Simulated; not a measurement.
Run report: Si2H5Cl (charge −1), geometry relaxation

Si2H5Cl, charge −1, multiplicity 2, computed with B3LYP/def2-SVP, UKS.

The geometry comes from this level: PBE0-D4/def2-TZVP. Figures and captions count atoms from 1; the log counts them from 0 in places.

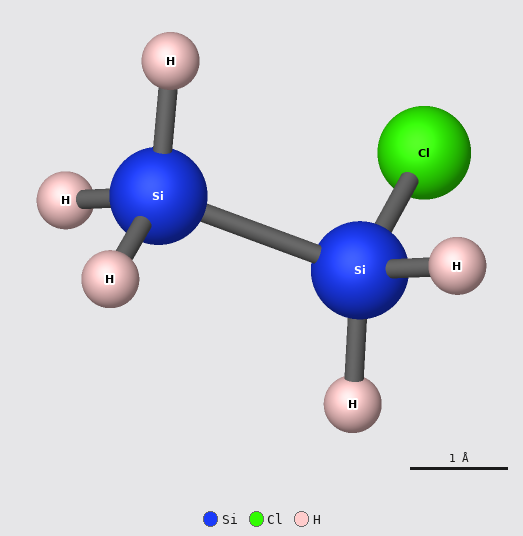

Fig. 1: The input geometry (ball-and-stick view, seen at a tilt).

### Summary

```json
{"quantity": "outcome", "value": "converged"}
{"quantity": "total energy", "value": "−1041.949306 hartree"}
{"quantity": "basis functions", "value": "79"}
{"quantity": "largest force", "value": "0.003 eV/Å"}
{"quantity": "⟨S²⟩", "value": "0.755"}
{"quantity": "SCF solution under orbital rotations", "value": "stable"}
{"quantity": "hardware", "value": "1 thread of Arm Neoverse V2, 24 GiB of memory available, shared host"}
{"quantity": "wall time", "value": "53 s"}
{"quantity": "peak memory", "value": "0.21 GiB"}
```

### The input
```yaml
crystal:
  periodic: [false, false, false]
  atoms:
    - {symbol: Si, position_ang: [-0.706500, 0.881800, -0.390300]}
    - {symbol: Si, position_ang: [0.573400, -0.938800, 0.325900]}
    - {symbol: Cl, position_ang: [2.431600, -0.252900, 0.908000]}
    - {symbol: H, position_ang: [-2.053000, 0.410100, -0.813000]}
    - {symbol: H, position_ang: [-0.034300, 1.540700, -1.540000]}
    - {symbol: H, position_ang: [-0.854500, 1.855700, 0.722100]}
    - {symbol: H, position_ang: [-0.041800, -1.622800, 1.491400]}
    - {symbol: H, position_ang: [0.777200, -1.930900, -0.759900]}
basis:
  gaussian: {orbitals: def2-SVP}
total_charge: -1
relax: {}
magnetization: {spin_polarized: true, initial_magnetization: 1}
hamiltonian: {xc: {name: B3LYP}}
```

Launch command:
```bash
dft run input.yaml --threads 1 --pin off --max-ram 3480MiB --events-out events.jsonl --progress --plain --runs-dir runs
```

### Output
```
The last accepted step is kept in runs//last_step.txt (removed where the run ends without a failure and the disk answers)
Functional definition: B3LYP
  name "B3LYP"
  parameter a0 = 0.2
  parameter ax = 0.72
  parameter ac = 0.81
  exchange = (1 - a0 - ax)*slater_x + ax*b88_x + a0*exact_x
  correlation = (1 - ac)*vwn_rpa_c + ac*lyp_c
797 factors; integrals over basis functions are off by at most 2.2e-4 eV
mean field evaluation 1: about -28350.3156 eV, gradient 1.1e1 eV
mean field evaluation 2: about -28350.6102 eV, gradient 1.0e1 eV
mean field evaluation 4: about -28351.3119 eV, gradient 5.6e-1 eV
mean field evaluation 8: about -28351.3134 eV, gradient 4.4e-2 eV
mean field evaluation 16: about -28351.3135 eV, gradient 1.5e-4 eV
mean field evaluation 32: about -28351.2169 eV, gradient 1.4e0 eV
mean field -28351.31351547 eV, -1041.8915544831 hartree, gradient 1.1e-6 eV, S^2 0.751824; 5 other end points of the search recorded, 0 dependent functions left out
the calculation of the forces begins
reference -28351.31379602 eV, -1041.8915647932 hartree; 26, 25 occupied and 53, 54 virtual orbitals, 797 factors
relax step   1: F+E_penalty+E_count = -28351.31351547 eV  Δ(F+E_penalty+E_count) = +0.000e0 eV  max|allowed force component| = 3.532e0 eV/Å  Δτ_max = 0.0000 Å  (93 SCF iters, accepted)
these checks for a lower state are left out or cut short: starts, cluster_reference, orbital_swaps, neighbouring_geometries, increment
797 factors; integrals over basis functions are off by at most 2.6e-4 eV
mean field -28352.12475601 eV, -1041.9213670229 hartree, gradient 5.4e-5 eV, S^2 0.752062; 0 other end points of the search recorded, 0 dependent functions left out
[... from here on the field's lines of each further geometry are left out, up to the last ...]
relax step   2: F+E_penalty+E_count = -28352.12475601 eV  Δ(F+E_penalty+E_count) = -8.112e-1 eV  max|allowed force component| = 1.539e0 eV/Å  Δτ_max = 0.2000 Å  (29 SCF iters, accepted)
relax step   3: F+E_penalty+E_count = -28352.48416904 eV  Δ(F+E_penalty+E_count) = -3.594e-1 eV  max|allowed force component| = 1.038e0 eV/Å  Δτ_max = 0.1947 Å  (29 SCF iters, accepted)
relax step   4: F+E_penalty+E_count = -28352.71360580 eV  Δ(F+E_penalty+E_count) = -2.294e-1 eV  max|allowed force component| = 5.621e-1 eV/Å  Δτ_max = 0.1997 Å  (29 SCF iters, accepted)
relax step   5: F+E_penalty+E_count = -28352.80803211 eV  Δ(F+E_penalty+E_count) = -9.443e-2 eV  max|allowed force component| = 3.504e-1 eV/Å  Δτ_max = 0.1952 Å  (28 SCF iters, accepted)
relax step   6: F+E_penalty+E_count = -28352.85805302 eV  Δ(F+E_penalty+E_count) = -5.002e-2 eV  max|allowed force component| = 2.667e-1 eV/Å  Δτ_max = 0.2000 Å  (27 SCF iters, accepted)
relax step   7: F+E_penalty+E_count = -28352.86579836 eV  Δ(F+E_penalty+E_count) = -7.745e-3 eV  max|allowed force component| = 4.417e-1 eV/Å  Δτ_max = 0.1988 Å  (28 SCF iters, accepted)
relax step   8: F+E_penalty+E_count = -28352.85876798 eV  Δ(F+E_penalty+E_count) = +7.030e-3 eV  max|allowed force component| = 3.962e-1 eV/Å  Δτ_max = 0.2000 Å  (27 SCF iters, rejected (line search))
relax step   9: F+E_penalty+E_count = -28352.88391473 eV  Δ(F+E_penalty+E_count) = -1.812e-2 eV  max|allowed force component| = 6.391e-2 eV/Å  Δτ_max = 0.0643 Å  (25 SCF iters, accepted)
relax step  10: F+E_penalty+E_count = -28352.88435286 eV  Δ(F+E_penalty+E_count) = -4.381e-4 eV  max|allowed force component| = 6.771e-2 eV/Å  Δτ_max = 0.0126 Å  (24 SCF iters, accepted)
relax step  11: F+E_penalty+E_count = -28352.88464331 eV  Δ(F+E_penalty+E_count) = -2.905e-4 eV  max|allowed force component| = 1.219e-2 eV/Å  Δτ_max = 0.0082 Å  (24 SCF iters, accepted)
the calculation of the forces begins
reference -28352.88501344 eV, -1041.9493059682 hartree; 26, 25 occupied and 53, 54 virtual orbitals, 797 factors
relax step  12: F+E_penalty+E_count = -28352.88472719 eV  Δ(F+E_penalty+E_count) = -8.388e-5 eV  max|allowed force component| = 2.535e-3 eV/Å  Δτ_max = 0.0042 Å  (20 SCF iters, accepted)
```

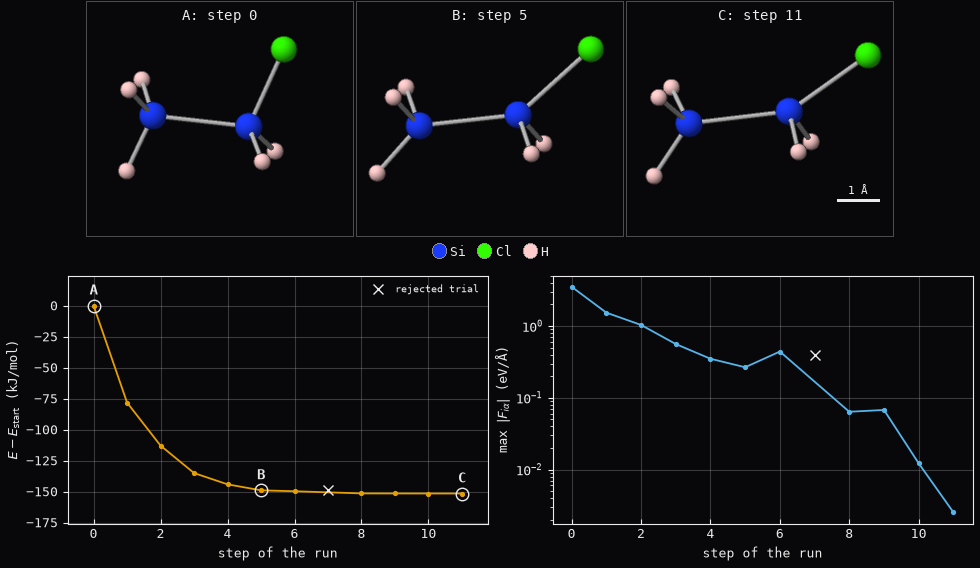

Fig. 2: Frames of the relaxation (ball-and-stick view, seen on its broad side) above the curves, on which the letters mark them (the first geometry is step 0 here and step 1 in the log).

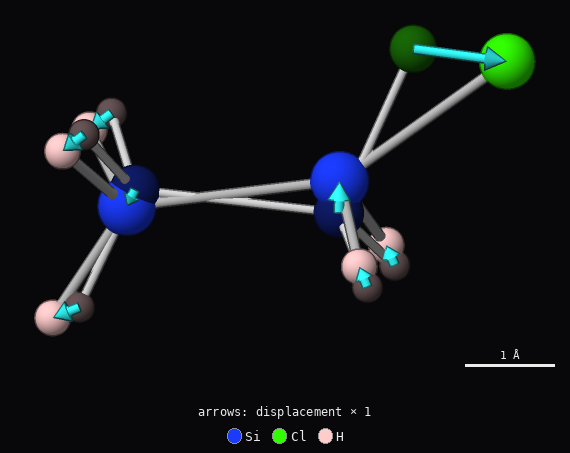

Fig. 3: Start (faint) and end (solid) with the displacements as teal arrows, at true length (ball-and-stick view, seen on its broad side). The two geometries are laid on each other by the best rigid fit. The energy falls by 151.6 kJ/mol in 11 geometry steps. Largest force component: 3.5 eV/Å at the start, 0.0025 eV/Å at the end. The line search rejected the trial step at point 7 (counted from 0) and went back. Cl3 moves most after the best rigid fit: 1.08 Å. By element the largest moves are Cl 1.08 Å, Si 0.37 Å, H 0.33 Å. Among the contacts that change: Si2–Cl3 2.065 → 2.361 Å, Si1–Si2 2.338 → 2.452 Å, Si1–H4 1.488 → 1.538 Å, Si1–H5 1.486 → 1.514 Å. Among the angles that change: Si1–Si2–Cl3 108.7° → 151.7°, Si2–Si1–H4 109.6° → 131.1°, Si1–Si2–H7 111.9° → 100.0°. (Atoms are counted from 1 in the order of the input.)

```
797 factors; integrals over basis functions are off by at most 3.0e-4 eV
mean field -28352.88472719 eV, -1041.9492954486 hartree, gradient 7.1e-5 eV, S^2 0.754754; 1 other end points of the search recorded, 0 dependent functions left out
the calculation of the forces begins
reference -28352.88501344 eV, -1041.9493059682 hartree; 26, 25 occupied and 53, 54 virtual orbitals, 797 factors
Total energy: -28352.88501344 eV, -1041.9493059682 hartree
Atom 0 at    -0.905131     0.808698    -0.452724 Å, force     0.001182     0.000836     0.000228 eV/Å
Atom 1 at     0.846172    -0.686065     0.390080 Å, force    -0.002118    -0.002535    -0.000303 eV/Å
Atom 2 at     3.016856    -1.078014     1.233145 Å, force     0.000779     0.000007     0.000222 eV/Å
Atom 3 at    -2.336579     0.517521    -0.932465 Å, force    -0.000288    -0.000021    -0.000087 eV/Å
Atom 4 at    -0.349166     1.583007    -1.629277 Å, force    -0.000414    -0.000331     0.000445 eV/Å
Atom 5 at    -1.151689     1.888398     0.579932 Å, force    -0.000123    -0.000475    -0.000486 eV/Å
Atom 6 at     0.082531    -1.392112     1.487503 Å, force     0.000801     0.001162    -0.000903 eV/Å
Atom 7 at     0.889107    -1.698533    -0.731995 Å, force     0.000181     0.001358     0.000884 eV/Å
Dipole moment:     0.013766    -0.026110     0.008613 e Å
```

### Trajectory as extended XYZ (Å, eV, eV/Å), 12 frames, from step=1 to step=12
```
8
Properties=species:S:1:pos:R:3:forces:R:3 step=1 energy=-28351.31352
Si   -0.7065    0.8818   -0.3903    1.4386  -2.0355   0.7990
Si    0.5734   -0.9388    0.3259   -3.5317   0.1994  -1.3166
Cl    2.4316   -0.2529    0.9080    3.3490   0.6783   1.1265
H    -2.0530    0.4101   -0.8130   -1.0425   0.7193  -0.4741
H    -0.0343    1.5407   -1.5400   -0.1950   0.3400  -0.6157
H    -0.8545    1.8557    0.7221   -0.5119   0.4643   0.2508
H    -0.0418   -1.6228    1.4914    0.1532  -0.1478   0.3690
H     0.7772   -1.9309   -0.7599    0.3404  -0.2180  -0.1389
8
Properties=species:S:1:pos:R:3:forces:R:3 step=2 energy=-28352.12476
Si   -0.6983    0.8065   -0.3770   -0.6823  -0.4337  -0.1888
Si    0.5526   -0.9386    0.3180   -0.7228   0.1768  -0.2874
Cl    2.5916   -0.3154    0.9749    1.5390   0.0061   0.5598
H    -2.1416    0.5807   -0.8682   -0.2951   0.4034  -0.1626
H    -0.1089    1.5384   -1.5649    0.0782  -0.0805  -0.0076
H    -0.9284    1.8532    0.6937    0.0502  -0.0703   0.0745
H    -0.0017   -1.6350    1.5218    0.0085   0.0019   0.0273
H     0.8268   -1.9469   -0.7541    0.0244  -0.0037  -0.0154
8
Properties=species:S:1:pos:R:3:forces:R:3 step=3 energy=-28352.48417
Si   -0.7766    0.7585   -0.3989   -1.0377   0.4012  -0.4303
Si    0.5778   -0.8885    0.3203    0.5799  -0.0139   0.2130
Cl    2.7545   -0.3954    1.0453    0.5976  -0.2062   0.2463
H    -2.2467    0.6722   -0.9189   -0.0107   0.2143  -0.0345
H    -0.1242    1.5022   -1.5606   -0.0175  -0.1923   0.1589
H    -0.9402    1.8156    0.6896    0.0715  -0.2285  -0.0830
H     0.0120   -1.6059    1.5149   -0.0745   0.0066  -0.0808
H     0.8356   -1.9158   -0.7474   -0.1086   0.0188   0.0105
8
Properties=species:S:1:pos:R:3:forces:R:3 step=4 energy=-28352.71361
Si   -0.8705    0.7385   -0.4303   -0.4836   0.4258  -0.2328
Si    0.6502   -0.8313    0.3387    0.5621  -0.0375   0.2099
Cl    2.9140   -0.4921    1.1168   -0.0162  -0.2615   0.0300
H    -2.3358    0.7417   -0.9611    0.0755   0.0345   0.0215
H    -0.1496    1.4702   -1.5559   -0.1214  -0.1022   0.0928
H    -0.9593    1.7810    0.6779   -0.0433  -0.1337  -0.1212
H     0.0172   -1.5803    1.4900    0.0278   0.0322  -0.0383
H     0.8259   -1.8849   -0.7320   -0.0008   0.0423   0.0380
8
Properties=species:S:1:pos:R:3:forces:R:3 step=5 energy=-28352.80803
Si   -0.9331    0.7528   -0.4550   -0.0327   0.1484  -0.0319
Si    0.7172   -0.7824    0.3564    0.3504  -0.0755   0.1379
Cl    2.9917   -0.6635    1.1686   -0.2396  -0.1598  -0.0656
H    -2.3878    0.7687   -0.9840    0.0166  -0.0670   0.0148
H    -0.2100    1.4764   -1.5744   -0.0841   0.0038   0.0123
H    -1.0168    1.7859    0.6521   -0.0568  -0.0071  -0.0632
H     0.0648   -1.5465    1.4915    0.0323   0.0752  -0.0274
H     0.8661   -1.8485   -0.7109    0.0139   0.0820   0.0231
8
Properties=species:S:1:pos:R:3:forces:R:3 step=6 energy=-28352.85805
Si   -0.9382    0.7688   -0.4591   -0.0117   0.1296  -0.0220
Si    0.7718   -0.7284    0.3689    0.2667  -0.1610   0.1191
Cl    3.0071   -0.8603    1.2008   -0.1632  -0.0230  -0.0566
H    -2.3935    0.6913   -0.9758    0.0420  -0.0734   0.0250
H    -0.2682    1.5101   -1.5977   -0.0540   0.0233   0.0005
H    -1.0741    1.8185    0.6246   -0.0394   0.0175  -0.0399
H     0.0928   -1.4772    1.4931   -0.0263   0.0457   0.0033
H     0.8944   -1.7800   -0.7106   -0.0141   0.0412  -0.0295
8
Properties=species:S:1:pos:R:3:forces:R:3 step=7 energy=-28352.86580
Si   -0.8837    0.8252   -0.4472   -0.1319  -0.1534  -0.0263
Si    0.8369   -0.7349    0.3934   -0.0421   0.4417  -0.0761
Cl    3.0161   -1.0112    1.2241    0.0816  -0.1279   0.0471
H    -2.3148    0.5162   -0.9240   -0.0190   0.0579  -0.0150
H    -0.3507    1.6061   -1.6363    0.0401  -0.0632   0.0870
H    -1.1549    1.9126    0.5784    0.0805  -0.0789  -0.0239
H     0.0680   -1.4324    1.4882   -0.0109  -0.0358   0.0205
H     0.8751   -1.7387   -0.7324    0.0017  -0.0404  -0.0131
8
Properties=species:S:1:pos:R:3:forces:R:3 step=8 energy=-28352.85877 accepted=F
Si   -0.9179    0.8068   -0.4573    0.3303   0.3929   0.0640
Si    0.9145   -0.6488    0.4099   -0.3870  -0.3962  -0.0808
Cl    3.0424   -1.2062    1.2598   -0.0609   0.0880  -0.0347
H    -2.3293    0.4907   -0.9267   -0.1511  -0.1558  -0.0333
H    -0.4002    1.6028   -1.6494   -0.0206  -0.0746   0.0916
H    -1.2021    1.9071    0.5578    0.0336  -0.0921  -0.0604
H     0.0885   -1.3514    1.4877    0.1818   0.1012  -0.1225
H     0.8962   -1.6581   -0.7377    0.0739   0.1367   0.1761
8
Properties=species:S:1:pos:R:3:forces:R:3 step=9 energy=-28352.88391
Si   -0.9099    0.8108   -0.4546    0.0455  -0.0033   0.0155
Si    0.8411   -0.6840    0.3879    0.0191  -0.0639   0.0167
Cl    3.0087   -1.0748    1.2296    0.0307   0.0103   0.0101
H    -2.3400    0.5207   -0.9340   -0.0226   0.0138  -0.0101
H    -0.3452    1.5830   -1.6300   -0.0216  -0.0086   0.0160
H    -1.1491    1.8892    0.5828   -0.0071  -0.0141  -0.0226
H     0.0896   -1.3978    1.4908   -0.0162   0.0308  -0.0265
H     0.8968   -1.7042   -0.7285   -0.0278   0.0350   0.0011
8
Properties=species:S:1:pos:R:3:forces:R:3 step=10 energy=-28352.88435
Si   -0.9077    0.8092   -0.4538    0.0510  -0.0677   0.0278
Si    0.8471   -0.6872    0.3906   -0.0356   0.0439  -0.0192
Cl    3.0152   -1.0736    1.2320    0.0115  -0.0080   0.0053
H    -2.3381    0.5186   -0.9331   -0.0157   0.0090  -0.0069
H    -0.3453    1.5789   -1.6274   -0.0032   0.0259  -0.0275
H    -1.1476    1.8842    0.5821   -0.0180   0.0318   0.0122
H     0.0809   -1.3904    1.4867    0.0018  -0.0161   0.0126
H     0.8876   -1.6968   -0.7328    0.0080  -0.0187  -0.0043
8
Properties=species:S:1:pos:R:3:forces:R:3 step=11 energy=-28352.88464
Si   -0.9037    0.8098   -0.4523   -0.0122  -0.0074  -0.0040
Si    0.8450   -0.6882    0.3898    0.0035   0.0080   0.0008
Cl    3.0155   -1.0742    1.2321    0.0110  -0.0053   0.0046
H    -2.3349    0.5180   -0.9319   -0.0060   0.0014  -0.0023
H    -0.3498    1.5848   -1.6294    0.0059  -0.0037   0.0023
H    -1.1522    1.8903    0.5792    0.0059  -0.0042   0.0029
H     0.0830   -1.3956    1.4875   -0.0043   0.0056  -0.0010
H     0.8893   -1.7020   -0.7308   -0.0038   0.0056  -0.0034
8
Properties=species:S:1:pos:R:3:forces:R:3 step=12 energy=-28352.88473
Si   -0.9051    0.8087   -0.4527    0.0012   0.0008   0.0002
Si    0.8462   -0.6861    0.3901   -0.0021  -0.0025  -0.0003
Cl    3.0169   -1.0780    1.2331    0.0008   0.0000   0.0002
H    -2.3366    0.5175   -0.9325   -0.0003   0.0000  -0.0001
H    -0.3492    1.5830   -1.6293   -0.0004  -0.0003   0.0004
H    -1.1517    1.8884    0.5799   -0.0001  -0.0005  -0.0005
H     0.0825   -1.3921    1.4875    0.0008   0.0012  -0.0009
H     0.8891   -1.6985   -0.7320    0.0002   0.0014   0.0009
```

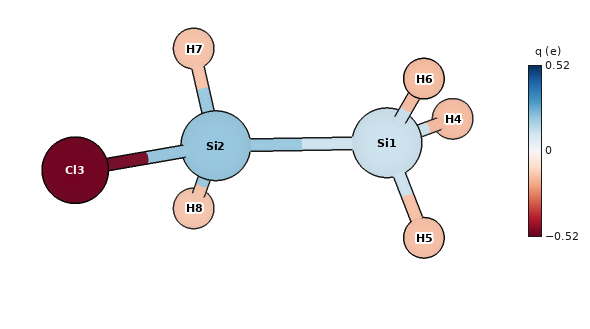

Fig. 4: Mulliken charges, as the colour of each atom (ball-and-stick view, seen at a tilt; atoms are numbered from 1 in the order of the input). By element: Si +0.12 to +0.21, Cl −0.50 and H −0.18 to −0.16 e.
